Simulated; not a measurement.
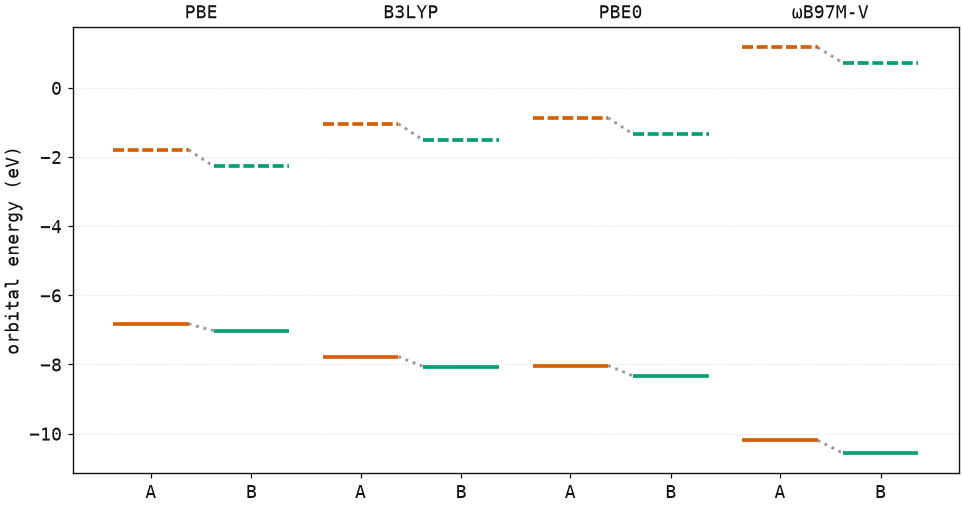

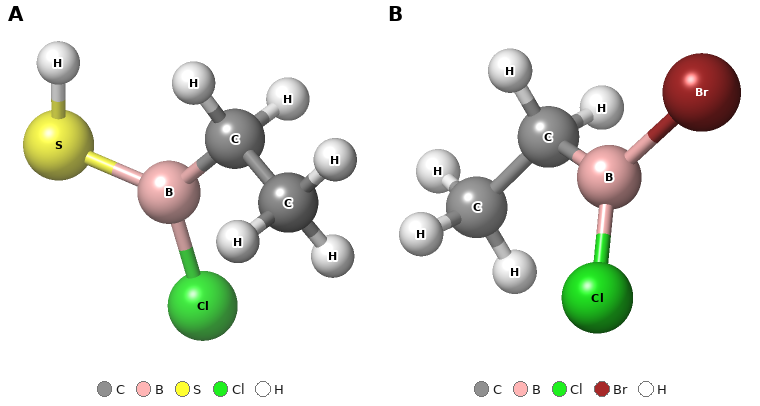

One change: A, C₂H₆BClS (SMILES CCB(S)Cl), becomes B, C₂H₅BBrCl (SMILES CCB(Cl)Br). SH on B is replaced by Br. HOMO (solid) and LUMO (dashed) computed in def2-TZVPP at PBE0-D4/def2-TZVP geometries, both minima by their frequencies, gas phase. Empty levels above zero depend strongly on the basis.

What does the change do to HOMO and LUMO?

PBE: the HOMO falls by 0.20 eV, the LUMO falls by 0.47 eV, and the separation goes from 5.03 to 4.76 eV. B3LYP: the HOMO falls by 0.29 eV, the LUMO falls by 0.47 eV, and the separation goes from 6.73 to 6.55 eV. PBE0: the HOMO falls by 0.30 eV, the LUMO falls by 0.47 eV, and the separation goes from 7.17 to 6.99 eV. ωB97M-V: the HOMO falls by 0.37 eV, the LUMO falls by 0.44 eV, and the separation goes from 11.36 to 11.29 eV.

Do the functionals agree on the effect?

They agree on the direction for both levels; the HOMO shift lies between −0.37 and −0.20 eV and the LUMO shift between −0.47 and −0.44 eV, while the separations themselves differ by up to 6.5 eV between functionals.

Known limits of this run: one conformer of each flexible molecule.
